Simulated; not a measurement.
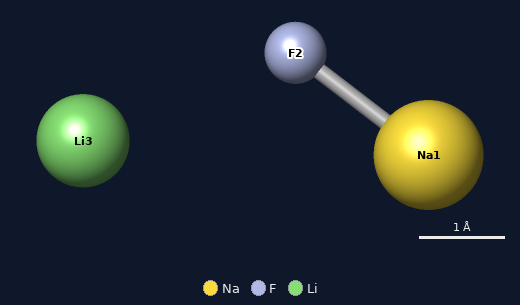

**Figure 1.** The structure as given in the input (ball-and-stick view, seen on its broad side; atoms are numbered from 1 in the order of the input). Sticks mark near contacts. Bond lengths as drawn: F–Na 1.99 Å.

# Two runs on LiNaF

System: LiNaF, multiplicity 2.
Method of run A: UKS PBE0-D4/def2-SVPD.

Text and figures count atoms from 1; the logs count them from 0 in places.

## The input, run A
```yaml
crystal:
  periodic: [false, false, false]
  atoms:
    - { symbol: Na, position_ang: [-1.99, 0.0, 0.0] }
    - { symbol: F, position_ang: [0.0, 0.0, 0.0] }
    - { symbol: Li, position_ang: [1.3625, 2.359919, 0.0] }
magnetization:
  spin_polarized: true
  initial_magnetization: 1
basis:
  gaussian: { orbitals: def2-SVPD }
hamiltonian:
  xc: pbe0
  dispersion: d4
output:
  forces: true
```

Launched with:
```bash
dft run input.yaml --threads 1 --pin off --max-ram 2560MiB --backend cpu --events-out ev --progress --plain --runs-dir out
```

Hardware: 1 thread of Arm Neoverse V1, 24 GiB of memory available, shared host.

## Output (run A)
```
Engine: dft, aarch64-unknown-linux-gnu
Functional definition: PBE0
  parameter a = 0.25
  parameter kappa = 0.804
  parameter beta = 0.06672455060314922
  exchange = (1 - a)*pbe_x(kappa = kappa, mu = beta*pi^2/3) + a*exact_x
  correlation = pbe_c(beta = beta)
547 factors; integrals over basis functions are off by at most 6.8e-4 eV
mean field evaluation 1: about -7324.7653 eV, gradient 3.3e1 eV
mean field evaluation 2: about -7200.1252 eV, gradient 1.6e2 eV
mean field evaluation 4: about -7328.9267 eV, gradient 2.3e0 eV
mean field evaluation 8: about -7328.9959 eV, gradient 1.0e-1 eV
mean field evaluation 16: about -7328.9963 eV, gradient 3.6e-4 eV
mean field evaluation 32: about -7328.9963 eV, gradient 6.1e-3 eV
mean field -7328.99630345 eV, -269.3356463796 hartree, gradient 2.7e-5 eV, S^2 0.750128; 1 other end points of the search recorded, 0 dependent functions left out
the calculation of the forces begins
reference -7328.99634377 eV, -269.3356478613 hartree; 12, 11 occupied and 41, 42 virtual orbitals, 547 factors
Total energy: -7329.06061441 eV, -269.3380097640 hartree
Atom 0 at    -1.990000     0.000000     0.000000 Å, force     0.116940     0.080786     0.000000 eV/Å
Atom 1 at     0.000000     0.000000     0.000000 Å, force     0.388228     0.676202    -0.000000 eV/Å
Atom 2 at     1.362500     2.359919     0.000000 Å, force    -0.505168    -0.756988     0.000000 eV/Å
Dipole moment:    -0.987486    -0.357679    -0.000000 e Å
```

For run B the input was changed thus:
```diff
-    - { symbol: Na, position_ang: [-1.99, 0.0, 0.0] }
+    - { symbol: Na, position_ang: [-3.153, 0.0, 0.0] }
-    - { symbol: Li, position_ang: [1.3625, 2.359919, 0.0] }
+    - { symbol: Li, position_ang: [1.025, 1.775352, 0.0] }
```

Predict how the results change.

With the same method and basis, run B lies 0.43 kcal/mol higher. The largest force goes from 0.910 to 2.159 eV/Å.

## Output (run B)
```
Engine: dft, aarch64-unknown-linux-gnu
Functional definition: PBE0
  parameter a = 0.25
  parameter kappa = 0.804
  parameter beta = 0.06672455060314922
  exchange = (1 - a)*pbe_x(kappa = kappa, mu = beta*pi^2/3) + a*exact_x
  correlation = pbe_c(beta = beta)
547 factors; integrals over basis functions are off by at most 6.7e-4 eV
mean field evaluation 1: about -7324.8058 eV, gradient 3.2e1 eV
mean field evaluation 2: about -7157.5974 eV, gradient 1.6e2 eV
mean field evaluation 4: about -7328.9251 eV, gradient 2.5e0 eV
mean field evaluation 8: about -7328.9857 eV, gradient 9.3e-2 eV
mean field evaluation 16: about -7328.9860 eV, gradient 1.1e-4 eV
mean field evaluation 32: about -7328.9860 eV, gradient 2.1e-2 eV
mean field -7328.98604691 eV, -269.3352694589 hartree, gradient 2.8e-5 eV, S^2 0.750091; 3 other end points of the search recorded, 0 dependent functions left out
the calculation of the forces begins
reference -7328.98608609 eV, -269.3352708985 hartree; 12, 11 occupied and 41, 42 virtual orbitals, 547 factors
Total energy: -7329.04201781 eV, -269.3373263514 hartree
Atom 0 at    -3.153000     0.000000     0.000000 Å, force     0.599194     0.054383     0.000000 eV/Å
Atom 1 at     0.000000     0.000000     0.000000 Å, force     0.551781     1.771876     0.000000 eV/Å
Atom 2 at     1.025000     1.775352     0.000000 Å, force    -1.150975    -1.826259     0.000000 eV/Å
Dipole moment:     0.478344     0.674129    -0.000000 e Å
```

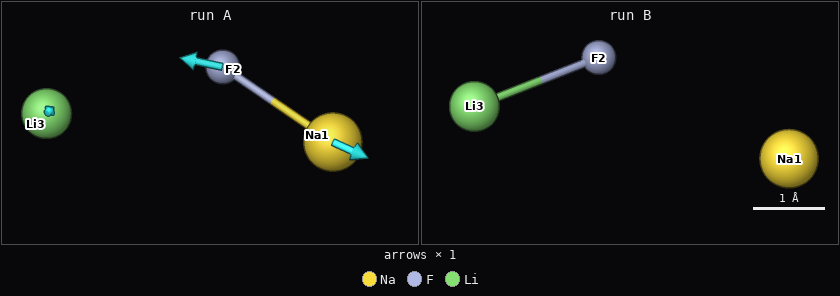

**Figure 2.** The two input geometries at one scale (ball-and-stick view, seen at a tilt). The teal arrows on the first give the shifts of the atoms after the best rigid fit, at true length. F2 moves most after the best rigid fit: 0.64 Å. By element the largest moves are F 0.64 Å, Na 0.58 Å, Li 0.18 Å. Among the contacts that change: Na1–F2 1.990 → 3.153 Å, F2–Li3 2.725 → 2.050 Å.

## The two runs side by side

```csv
quantity,run A,run B
outcome,converged,converged
total energy (hartree),−269.338010,−269.337326
⟨S²⟩,0.750,0.750
largest force (eV/Å),0.910,2.159
basis functions,53,53
wall time (shared host),5.1 s,5.6 s
```
